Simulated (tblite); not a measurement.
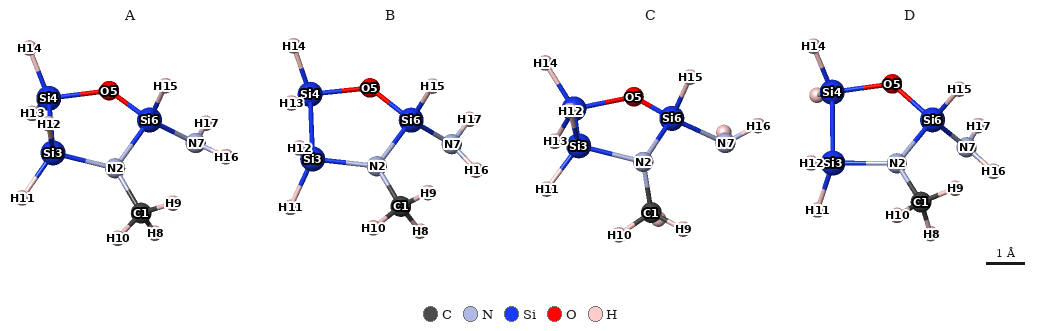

4 geometries from one relaxation of CH₁₀N₂OSi₃, in shuffled order. Style: ball-and-stick. Shown at a tilt.

These are results of GFN2-xTB geometry optimisation, gas phase (tblite), not measurements. 

> Order the frames from highest to lowest energy.

C, A, B, D. They are steps 0, 38, 64, 165, at +1.145 eV, +0.204 eV, +0.040 eV relative to the last. The energy falls by 1.145 eV in 165 geometry steps. The largest moves after the best rigid fit, 1.55 Å, are those of H12 and H16. By element the largest moves are H 1.55 Å, C 0.82 Å, Si 0.82 Å, N 0.75 Å, O 0.48 Å. Some distances before and after: Si6–N7 1.796 → 1.722 Å, Si3–Si4 2.236 → 2.300 Å, N7–H16 1.065 → 1.006 Å, N2–Si3 1.798 → 1.743 Å. Bond angles that change, for instance: Si3–N2–Si6 107.1° → 119.1°, N7–Si6–H15 105.8° → 117.5°, Si4–O5–Si6 112.9° → 124.3°. Among other motions, torsion angles change about Si3–Si4 by about 25°.

The GFN2-xTB geometry optimisation behind this (17 atoms in its input) took 1.1 s (wall time) on one thread of Intel Xeon 6975P-C, with a peak memory of 0.18 GiB. The host was shared with other jobs, which can slow a run.
